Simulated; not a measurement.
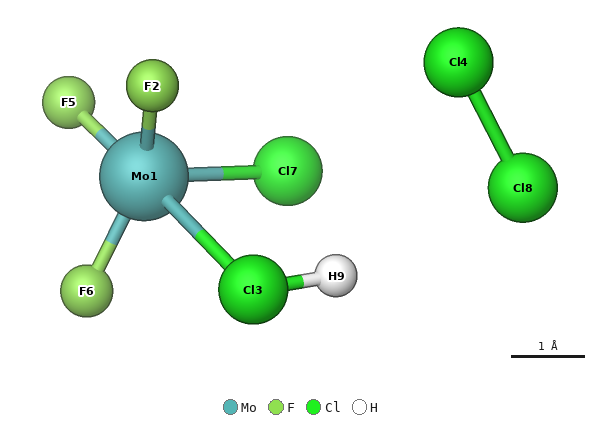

Fig. 1: The input geometry (ball-and-stick view, seen at a tilt; atoms are numbered from 1 in the order of the input). Sticks mark near contacts. Bond lengths as drawn: Cl–Cl 2.02 Å, Cl–H 1.28 Å, Cl–Mo 2.31 to 2.84 Å and F–Mo 1.81 to 1.86 Å.

## Nudged elastic band, with input and output: MoHCl₄F₃

System: MoHCl₄F₃.
Method: RHF/def2-SVP.

One setting was made poor on purpose. It belongs to a series of runs on one base structure; here: band between the two ends. Figures and captions count atoms from 1; the log counts them from 0 in places.

Input
```yaml
crystal:
  periodic: [false, false, false]
  atoms:
    - { symbol: Mo, position_ang: [-0.615703, -0.986972, 0.169867] }
    - { symbol: F, position_ang: [-1.258057, -0.05147, 1.576176] }
    - { symbol: Cl, position_ang: [1.904259, -0.275712, 1.269523] }
    - { symbol: Cl, position_ang: [0.662659, 3.765966, 1.178742] }
    - { symbol: F, position_ang: [-2.279127, -1.49272, -0.504737] }
    - { symbol: F, position_ang: [0.234498, -2.52981, -0.230106] }
    - { symbol: Cl, position_ang: [-0.058637, 0.551233, -1.468003] }
    - { symbol: Cl, position_ang: [2.383908, 3.53027, 0.144064] }
    - { symbol: H, position_ang: [2.135098, 0.705415, 0.478474] }
basis:
  gaussian: { orbitals: def2-SVP }
hamiltonian:
  xc: hf
neb:
  order_check: false
  images: 5
  f_tol: 0.2
  max_iterations: 60
  final_atoms:
    - { symbol: Mo, position_ang: [-0.06969187, -0.69304706, -0.27559009] }
    - { symbol: F, position_ang: [-0.14821002, -1.05327912, 2.04139959] }
    - { symbol: Cl, position_ang: [2.16492527, -0.40827208, 0.28075253] }
    - { symbol: Cl, position_ang: [0.07260239, 4.73985545, 0.6987195] }
    - { symbol: F, position_ang: [-0.90942015, 0.83031698, 0.19270432] }
    - { symbol: F, position_ang: [-0.31423759, -2.47908038, -0.30877551] }
    - { symbol: Cl, position_ang: [-0.00348053, -0.33537791, -2.5525028] }
    - { symbol: Cl, position_ang: [1.62721275, 3.57509816, 0.13915308] }
    - { symbol: H, position_ang: [0.68919775, -0.96001402, 2.39813937] }
  initial_path:
    images:
      - { positions_ang: [[-0.615703, -0.986972, 0.169867], [-1.258057, -0.05147, 1.576176], [1.904259, -0.275712, 1.269523], [0.662659, 3.765966, 1.178742], [-2.279127, -1.49272, -0.504737], [0.234498, -2.52981, -0.230106], [-0.058637, 0.551233, -1.468003], [2.383908, 3.53027, 0.144064], [2.135098, 0.705415, 0.478474]] }
      - { positions_ang: [[-0.40274651, -0.65958659, 0.10658577], [-0.8472558, -0.05990696, 1.75019699], [2.04624786, -0.15146711, 0.85856715], [0.41493643, 3.2778459, 0.80449237], [-2.10094471, -1.02276261, -0.35761473], [0.19053396, -2.27723126, -0.17946645], [-0.01363743, 0.39202168, -1.75467949], [2.13495105, 2.96247832, 0.39709059], [1.68681316, 0.75480864, 0.98882779]] }
      - { positions_ang: [[-0.18979003, -0.33220118, 0.04330453], [-0.43645461, -0.06834393, 1.92421798], [2.18823671, -0.02722221, 0.44761131], [0.16721386, 2.7897258, 0.43024275], [-1.92276242, -0.55280523, -0.21049245], [0.14656992, -2.02465253, -0.1288269], [0.03136213, 0.23281036, -2.04135597], [1.88599411, 2.39468665, 0.65011717], [1.23852832, 0.80420227, 1.49918158]] }
      - { positions_ang: [[0.02316646, -0.00481578, -0.0199767], [-0.02565341, -0.07678089, 2.09823897], [2.33022557, 0.09702268, 0.03665546], [-0.0805087, 2.3016057, 0.05599312], [-1.74458013, -0.08284784, -0.06337018], [0.10260587, -1.77207379, -0.07818735], [0.0763617, 0.07359904, -2.32803246], [1.63703716, 1.82689497, 0.90314376], [0.79024348, 0.85359591, 2.00953538]] }
      - { positions_ang: [[-0.00778632, -0.23422621, -0.10518116], [-0.06650561, -0.4022803, 2.07929251], [2.27512547, -0.07140891, 0.11802115], [-0.02947167, 3.11435562, 0.27023525], [-1.46619347, 0.22154043, 0.02198799], [-0.03634195, -2.00774266, -0.15505007], [0.04974762, -0.06272661, -2.40285591], [1.63376236, 2.40962937, 0.6484802], [0.75656157, 0.24905927, 2.13907004]] }
      - { positions_ang: [[-0.03873909, -0.46363664, -0.19038562], [-0.10735782, -0.72777971, 2.06034605], [2.22002537, -0.2398405, 0.19938684], [0.02156536, 3.92710553, 0.48447737], [-1.18780681, 0.52592871, 0.10734615], [-0.17528977, -2.24341152, -0.23191279], [0.02313355, -0.19905226, -2.47767935], [1.63048756, 2.99236376, 0.39381664], [0.72287966, -0.35547738, 2.26860471]] }
      - { positions_ang: [[-0.06969187, -0.69304706, -0.27559009], [-0.14821002, -1.05327912, 2.04139959], [2.16492527, -0.40827208, 0.28075253], [0.07260239, 4.73985545, 0.6987195], [-0.90942015, 0.83031698, 0.19270432], [-0.31423759, -2.47908038, -0.30877551], [-0.00348053, -0.33537791, -2.5525028], [1.62721275, 3.57509816, 0.13915308], [0.68919775, -0.96001402, 2.39813937]] }
```

Launched with:
```bash
dft run input.yaml --threads 4 --pin off --max-ram 5120MiB --backend cpu --events-out ev --progress --plain --runs-dir out
```

The program's output
```
Engine: dft, aarch64-unknown-linux-gnu
Functional definition: HF
  exchange = exact_x
  correlation = 0
1519 factors; integrals over basis functions are off by at most 2.0e-4 eV
mean field evaluation 1: about -59958.4303 eV, gradient 5.4e1 eV
mean field evaluation 2: about -59958.7537 eV, gradient 5.4e1 eV
mean field evaluation 4: about -59964.7334 eV, gradient 4.3e0 eV
mean field evaluation 8: about -59964.8282 eV, gradient 1.6e-1 eV
mean field evaluation 16: about -59955.9161 eV, gradient 3.4e1 eV
mean field evaluation 32: about -59933.3965 eV, gradient 7.1e1 eV
mean field -59964.82859182 eV, -2203.6668051288 hartree, gradient 1.6e-5 eV, S^2 0.000000; 0 other end points of the search recorded, 0 dependent functions left out
the calculation of the forces begins
reference -59964.82859182 eV, -2203.6668051288 hartree; 55, 55 occupied and 95, 95 virtual orbitals, 1519 factors
1523 factors; integrals over basis functions are off by at most 1.2e-3 eV
mean field evaluation 64: about -59965.1989 eV, gradient 4.7e-1 eV
mean field evaluation 96: about -59961.9813 eV, gradient 1.4e0 eV
mean field -59965.21688158 eV, -2203.6810745142 hartree, gradient 2.0e-5 eV, S^2 0.000000; 0 other end points of the search recorded, 0 dependent functions left out
[... from here on the field's lines of each further geometry are left out, up to the last ...]
NEB iter   1: max|band force component| = 2.262e1 eV/Å  barrier→ = 10.3048 eV  barrier← = 10.6931 eV  Δτ_max = 0.2000 Å  (1578 SCF iters)
NEB iter   2: max|band force component| = 6.736e0 eV/Å  barrier→ = 5.0148 eV  barrier← = 5.4031 eV  Δτ_max = 0.2000 Å  (439 SCF iters)
NEB iter   3: max|band force component| = 4.188e0 eV/Å  barrier→ = 2.9589 eV  barrier← = 3.3471 eV  Δτ_max = 0.1992 Å  (436 SCF iters)
NEB iter   4: max|band force component| = 3.151e0 eV/Å  barrier→ = 1.9609 eV  barrier← = 2.3492 eV  Δτ_max = 0.2000 Å  (426 SCF iters)
NEB iter   5: max|band force component| = 2.319e0 eV/Å  barrier→ = 1.3821 eV  barrier← = 1.7704 eV  Δτ_max = 0.1993 Å  (404 SCF iters)
NEB iter   6: max|band force component| = 2.389e0 eV/Å  barrier→ = 1.0449 eV  barrier← = 1.4332 eV  Δτ_max = 0.1021 Å  (424 SCF iters)
NEB iter   7: max|band force component| = 1.234e0 eV/Å  barrier→ = 0.8748 eV  barrier← = 1.2631 eV  Δτ_max = 0.0999 Å  (420 SCF iters)
NEB iter   8: max|band force component| = 8.972e-1 eV/Å  barrier→ = 0.7687 eV  barrier← = 1.1570 eV  Δτ_max = 0.1018 Å  (421 SCF iters)
NEB iter   9: max|band force component| = 6.362e-1 eV/Å  barrier→ = 0.6695 eV  barrier← = 1.0578 eV  Δτ_max = 0.1005 Å  (398 SCF iters)
NEB iter  10: max|band force component| = 4.249e-1 eV/Å  barrier→ = 0.5995 eV  barrier← = 0.9878 eV  CI = image 3  Δτ_max = 0.1002 Å  (409 SCF iters)
NEB iter  11: max|band force component| = 5.374e-1 eV/Å  barrier→ = 0.6472 eV  barrier← = 1.0354 eV  CI = image 3  Δτ_max = 0.1005 Å  (419 SCF iters)
NEB iter  12: max|band force component| = 8.785e-1 eV/Å  barrier→ = 0.6915 eV  barrier← = 1.0798 eV  CI = image 3  Δτ_max = 0.1015 Å  (412 SCF iters)
NEB iter  13: max|band force component| = 8.375e-1 eV/Å  barrier→ = 0.6749 eV  barrier← = 1.0632 eV  CI = image 3  Δτ_max = 0.2000 Å  (402 SCF iters)
NEB iter  14: max|band force component| = 1.083e0 eV/Å  barrier→ = 0.7241 eV  barrier← = 1.1123 eV  CI = image 3  Δτ_max = 0.1997 Å  (406 SCF iters)
NEB iter  15: max|band force component| = 1.147e0 eV/Å  barrier→ = 0.9539 eV  barrier← = 1.3422 eV  CI = image 3  Δτ_max = 0.2000 Å  (402 SCF iters)
NEB iter  16: max|band force component| = 9.285e-1 eV/Å  barrier→ = 1.3564 eV  barrier← = 1.7447 eV  CI = image 3  Δτ_max = 0.2000 Å  (421 SCF iters)
NEB iter  17: max|band force component| = 8.278e-1 eV/Å  barrier→ = 1.3074 eV  barrier← = 1.6957 eV  CI = image 3  Δτ_max = 0.0790 Å  (399 SCF iters)
NEB iter  18: max|band force component| = 4.924e-1 eV/Å  barrier→ = 1.2851 eV  barrier← = 1.6734 eV  CI = image 3  Δτ_max = 0.0394 Å  (400 SCF iters)
NEB iter  19: max|band force component| = 3.038e-1 eV/Å  barrier→ = 1.2574 eV  barrier← = 1.6457 eV  CI = image 3  Δτ_max = 0.0529 Å  (399 SCF iters)
NEB iter  20: max|band force component| = 2.334e-1 eV/Å  barrier→ = 1.2400 eV  barrier← = 1.6283 eV  CI = image 3  Δτ_max = 0.1001 Å  (386 SCF iters)
the calculation of the forces begins
reference -59965.21374954 eV, -2203.6809594139 hartree; 55, 55 occupied and 95, 95 virtual orbitals, 1523 factors
1520 factors; integrals over basis functions are off by at most 1.4e-3 eV
mean field evaluation 2208: about -59963.5914 eV, gradient 2.2e-5 eV
mean field evaluation 2240: about -59963.1314 eV, gradient 1.3e0 eV
mean field evaluation 2272: about -59962.4014 eV, gradient 5.6e-1 eV
mean field evaluation 2304: about -59962.3081 eV, gradient 2.2e-1 eV
mean field evaluation 2336: about -59953.6872 eV, gradient 8.2e0 eV
mean field evaluation 2368: about -59949.5025 eV, gradient 5.9e1 eV
mean field evaluation 2400: about -59958.5177 eV, gradient 3.6e0 eV
mean field evaluation 2432: about -59963.5819 eV, gradient 3.8e-1 eV
mean field -59963.59143944 eV, -2203.6213406175 hartree, gradient 2.2e-5 eV, S^2 0.000000; 1 other end points of the search recorded, 0 dependent functions left out
the calculation of the forces begins
reference -59963.59143944 eV, -2203.6213406175 hartree; 55, 55 occupied and 95, 95 virtual orbitals, 1520 factors
NEB iter  21: max|band force component| = 1.537e-1 eV/Å  barrier→ = 1.2372 eV  barrier← = 1.6254 eV  CI = image 3  Δτ_max = 0.0000 Å  (1500 SCF iters)
```

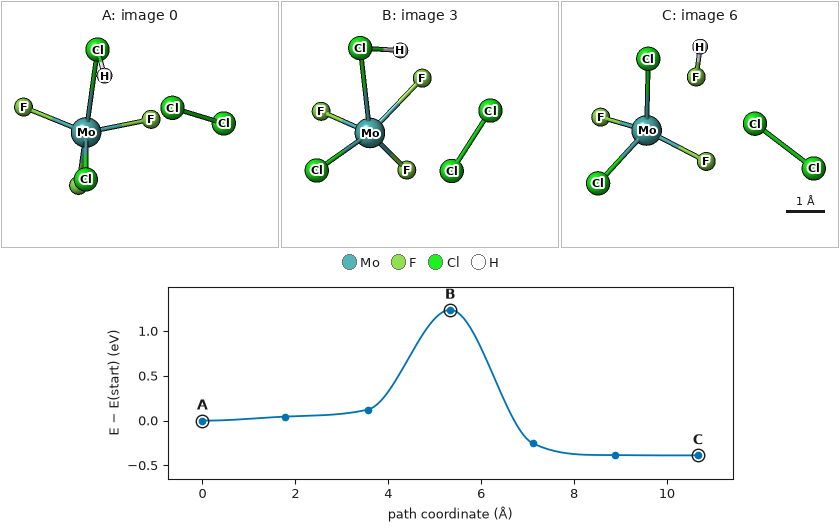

Fig. 2: Images of the last band (counted from 0; ball-and-stick, seen at a tilt) above the energy along the path; the line is a cubic interpolation that uses the forces. The highest image is number 3, 1.237 eV above the start and 1.625 eV above the end (the climbing image); the end lies 0.388 eV below the start. The path is 10.67 Å long. The band converged in 21 iterations.

```
Total energy: -59963.59143944 eV, -2203.6213406175 hartree
Atom 0 at    -0.194961    -0.242701    -0.186280 Å, force     0.054317     0.033915     0.053012 eV/Å
Atom 1 at     0.210441     0.004604     1.808337 Å, force    -0.087100     0.001917    -0.010838 eV/Å
Atom 2 at     2.380384    -0.412663     0.507069 Å, force     0.001339     0.029888    -0.038889 eV/Å
Atom 3 at    -0.133026     2.747060    -0.136631 Å, force     0.015110     0.015038    -0.010735 eV/Å
Atom 4 at    -1.891946     0.140262     0.297312 Å, force     0.026230    -0.003669    -0.007124 eV/Å
Atom 5 at    -0.337505    -2.089042    -0.182868 Å, force    -0.021386    -0.042455     0.008629 eV/Å
Atom 6 at     0.475532    -0.030983    -2.346229 Å, force    -0.013072     0.002031     0.000256 eV/Å
Atom 7 at     1.190241     3.301565     1.286564 Å, force    -0.010039    -0.011657     0.001292 eV/Å
Atom 8 at     1.409737    -0.201902     1.566727 Å, force     0.034602    -0.025007     0.004397 eV/Å
Dipole moment:     0.195359     0.880484     0.026530 e Å
this run last wrote the band of iteration 21 to [file]
```

The last band as extended XYZ (Å, eV, eV/Å)
```
9
Properties=species:S:1:pos:R:3:forces:R:3 image=0 energy=-59964.82859
Mo   -0.6157   -0.9870    0.1699    0.0037   0.0286  -0.0194
F    -1.2581   -0.0515    1.5762   -0.0037  -0.0022   0.0013
Cl    1.9043   -0.2757    1.2695    0.0166  -0.0089   0.0159
Cl    0.6627    3.7660    1.1787    0.0131  -0.0013  -0.0087
F    -2.2791   -1.4927   -0.5047    0.0024  -0.0040   0.0111
F     0.2345   -2.5298   -0.2301    0.0059  -0.0039   0.0009
Cl   -0.0586    0.5512   -1.4680   -0.0053  -0.0016  -0.0071
Cl    2.3839    3.5303    0.1441   -0.0125   0.0023   0.0094
H     2.1351    0.7054    0.4785   -0.0202  -0.0090  -0.0034
9
Properties=species:S:1:pos:R:3:forces:R:3 image=1 energy=-59964.78440
Mo   -0.5405   -0.9010    0.0974    0.0666   0.0845  -0.0008
F    -0.6867    0.2856    1.4550   -0.1102   0.0069   0.0246
Cl    2.2184   -0.6307    0.9301    0.1549  -0.0044   0.0027
Cl    0.0900    3.7492    0.4863    0.0831  -0.0110   0.0236
F    -2.3645   -1.1125   -0.2239   -0.0245   0.0121  -0.0108
F    -0.0279   -2.5982   -0.2527    0.0379  -0.0179   0.0166
Cl    0.0062    0.3442   -1.7667   -0.0236  -0.0107  -0.0038
Cl    2.0210    3.4415    1.0102   -0.0587   0.0209  -0.0173
H     2.3930    0.6382    0.8784   -0.1255  -0.0803  -0.0348
9
Properties=species:S:1:pos:R:3:forces:R:3 image=2 energy=-59964.70637
Mo   -0.3698   -0.7116    0.0271   -0.0158  -0.0335   0.0335
F    -0.1207    0.4227    1.4310   -0.0332   0.0241  -0.0513
Cl    2.4626   -0.8615    0.6968    0.0012  -0.0403   0.0259
Cl   -0.2265    3.4493   -0.0310    0.0009   0.0645   0.0108
F    -2.1963   -0.3592   -0.0270   -0.0310  -0.0349  -0.0309
F    -0.2564   -2.4856   -0.2957    0.0056  -0.0361  -0.0102
Cl    0.2280    0.1571   -2.0210   -0.0182   0.0239   0.0243
Cl    1.3057    3.5328    1.2827    0.0120   0.0194   0.0006
H     2.2822    0.0722    1.5511    0.0784   0.0129  -0.0027
9
Properties=species:S:1:pos:R:3:forces:R:3 image=3 energy=-59963.59144
Mo   -0.1950   -0.2427   -0.1863    0.0543   0.0339   0.0530
F     0.2104    0.0046    1.8083   -0.0871   0.0019  -0.0108
Cl    2.3804   -0.4127    0.5071    0.0013   0.0299  -0.0389
Cl   -0.1330    2.7471   -0.1366    0.0151   0.0150  -0.0107
F    -1.8919    0.1403    0.2973    0.0262  -0.0037  -0.0071
F    -0.3375   -2.0890   -0.1829   -0.0214  -0.0425   0.0086
Cl    0.4755   -0.0310   -2.3462   -0.0131   0.0020   0.0003
Cl    1.1902    3.3016    1.2866   -0.0100  -0.0117   0.0013
H     1.4097   -0.2019    1.5667    0.0346  -0.0250   0.0044
9
Properties=species:S:1:pos:R:3:forces:R:3 image=4 energy=-59965.08272
Mo   -0.1319   -0.5920   -0.2725    0.0276  -0.0676  -0.0380
F     0.0582   -0.5464    2.0550   -0.0268  -0.1154   0.0595
Cl    2.1145   -0.0845    0.1301   -0.0502   0.0906  -0.0813
Cl    0.2147    3.3663   -0.1720    0.0647   0.1376  -0.0073
F    -1.3724    0.6705    0.0616    0.1234   0.0599  -0.0418
F    -0.1026   -2.3870   -0.1561    0.0773  -0.0736   0.0151
Cl   -0.1119   -0.3486   -2.5634   -0.1264  -0.0572  -0.0510
Cl    1.4900    3.4762    1.3907    0.0028   0.0443   0.0199
H     0.9503   -0.3382    2.1406   -0.0925  -0.0186   0.1250
9
Properties=species:S:1:pos:R:3:forces:R:3 image=5 energy=-59965.21375
Mo   -0.0713   -0.7410   -0.4135    0.0026  -0.0045  -0.0037
F    -0.0140   -0.4928    1.9146    0.0045   0.0035   0.0017
Cl    2.1948   -0.3748   -0.0825   -0.0009  -0.0024  -0.0028
Cl   -0.1350    4.2910    0.8222   -0.0025   0.0067   0.0108
F    -0.8719    0.8693   -0.3063    0.0046   0.0037  -0.0052
F    -0.3294   -2.4715    0.0209   -0.0013   0.0006   0.0017
Cl   -0.1423   -0.9645   -2.7079   -0.0002  -0.0072   0.0018
Cl    1.6405    3.3977    1.1815   -0.0013  -0.0018  -0.0018
H     0.8377   -0.2971    2.1851   -0.0054   0.0013  -0.0026
9
Properties=species:S:1:pos:R:3:forces:R:3 image=6 energy=-59965.21688
Mo   -0.0697   -0.6930   -0.2756   -0.0071  -0.0017   0.0118
F    -0.1482   -1.0533    2.0414    0.0167   0.0009   0.0031
Cl    2.1649   -0.4083    0.2808   -0.0003   0.0005  -0.0023
Cl    0.0726    4.7399    0.6987    0.0263  -0.0183  -0.0097
F    -0.9094    0.8303    0.1927    0.0041  -0.0057  -0.0022
F    -0.3142   -2.4791   -0.3088    0.0025   0.0076  -0.0013
Cl   -0.0035   -0.3354   -2.5525    0.0019   0.0000   0.0009
Cl    1.6272    3.5751    0.1392   -0.0262   0.0190   0.0085
H     0.6892   -0.9600    2.3981   -0.0178  -0.0024  -0.0089
```

Summary

- outcome: converged
- highest image above the start: 1.237 eV
- highest image above the end: 1.625 eV
- hardware: 4 threads of Arm Neoverse V1, 24 GiB of memory available, shared host
- wall time: 6.6 min (CPU time 25 min)
- peak memory: 0.64 GiB

Remarks

A deliberately poor setting: loose force. The run takes a singlet; with an open-shell metal another spin state may lie lower. Whether the highest image is a saddle point, and of what order, was not checked.
